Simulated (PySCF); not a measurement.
## Electronic structure of C$_{5}$H$_{8}$O$_{2}$Si$_{2}$ in real space

| atom | x (Å) | y (Å) | z (Å) |
| --- | --- | --- | --- |
| C | -3.5854 | -0.9593 | 1.2795 |
| C | -2.6435 | -0.5139 | 0.6858 |
| C | -1.5035 | 0.0036 | -0.0061 |
| Si | 0.1728 | -0.7110 | 0.5101 |
| O | 1.2138 | 0.0501 | -0.4747 |
| Si | 2.7088 | 0.3770 | -0.9767 |
| O | 3.7168 | -0.2849 | 0.1103 |
| C | -1.5984 | 1.4289 | -0.5343 |
| C | -1.7202 | 0.5037 | -1.4282 |
| H | -4.4105 | -1.3499 | 1.7965 |
| H | 0.4927 | -0.3852 | 1.8996 |
| H | 0.2498 | -2.1502 | 0.2560 |
| H | 2.8214 | 1.8313 | -0.9868 |
| H | 2.8673 | -0.2484 | -2.2852 |
| H | 4.6624 | -0.2147 | 0.0247 |
| H | -1.5774 | 2.4491 | -0.2428 |
| H | -1.8739 | 0.1859 | -2.4292 |

Geometry: GFN2-xTB.

Method: PBE0/pcSseg-1, SCF density, gas phase, non-relativistic (PySCF).

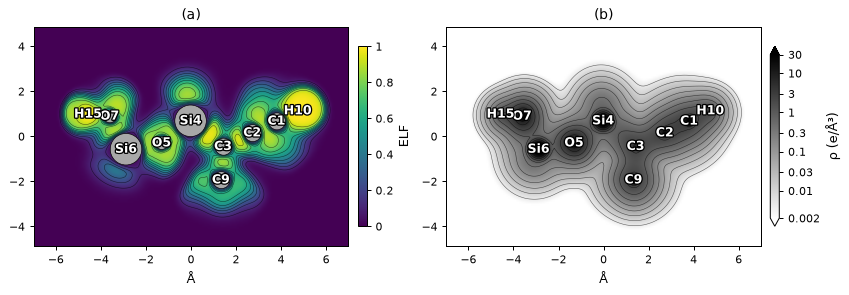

Figure 1. (a) electron localisation function; (b) total electron density on the plane of atoms O5, Si6 and O7. Grey discs cover the atomic cores in the ELF map.

What does the map show?

Answer. The section cuts through C, Si, O and H sites.
C–C (1.20 Å): ρ is about 2.7 e/Å³ halfway; the ELF peaks at about 0.85 between the atoms; a multiple bond.
Si–O (1.61 Å): ρ is about 1.2 e/Å³ halfway; the ELF peaks at about 0.85 between the atoms, as expected for a polar covalent bond.
C–Si (1.89 Å): the density is about 0.95 e/Å³ at the midpoint; the ELF peaks at about 0.95 between the atoms; a covalent bond.
O–H (0.95 Å): the density is about 3.7 e/Å³ at the midpoint; the ELF climbs to about 1 towards the hydrogen, as it does in any bond to H; an ordinary covalent bond to hydrogen.
C–H (1.05 Å): ρ is about 2.1 e/Å³ halfway; the ELF climbs to about 1 towards the hydrogen; an ordinary covalent bond to hydrogen.
The ELF also peaks beside O5 and O7, away from the bonds: lone-pair regions.

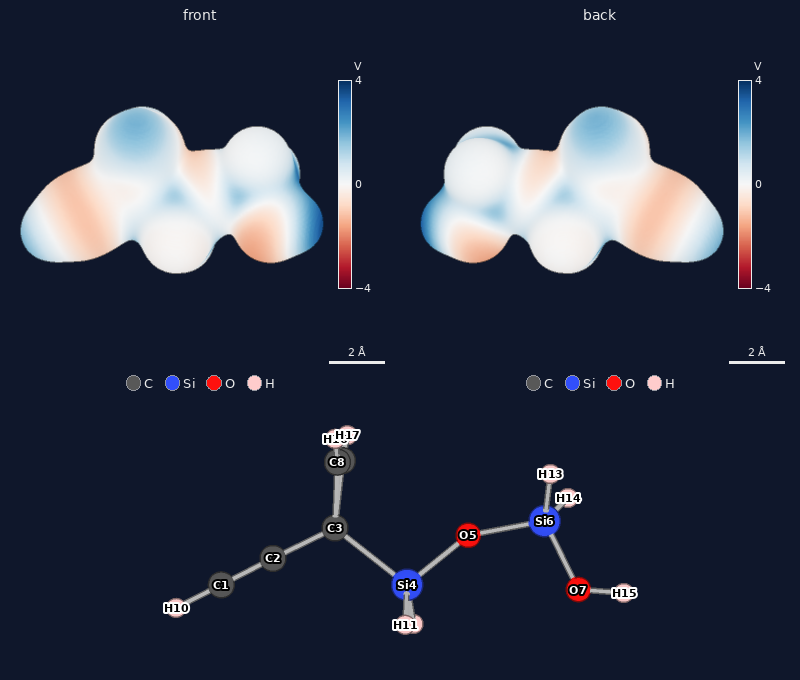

Figure 2. The electrostatic potential painted on the density surface at 0.004 e/bohr³, seen from the front and from behind; red is negative and blue positive. The bare structure is drawn below in the same view.

Which sites attract a positive test charge, and which a negative one?

Answer. A positive charge is drawn to the negative regions and a negative charge to the positive ones. The most negative region (about −1.5 V) lies over O7, the most positive (about +3.3 V) over H15. O7 is a likely acceptor of a hydrogen bond.

Timing: the PBE0/pcSseg-1 NMR shielding run behind this (17 atoms in its input) took 88 s of wall time on one thread of Arm Neoverse N1, with a peak memory of 0.99 GiB. The host was shared with other jobs.
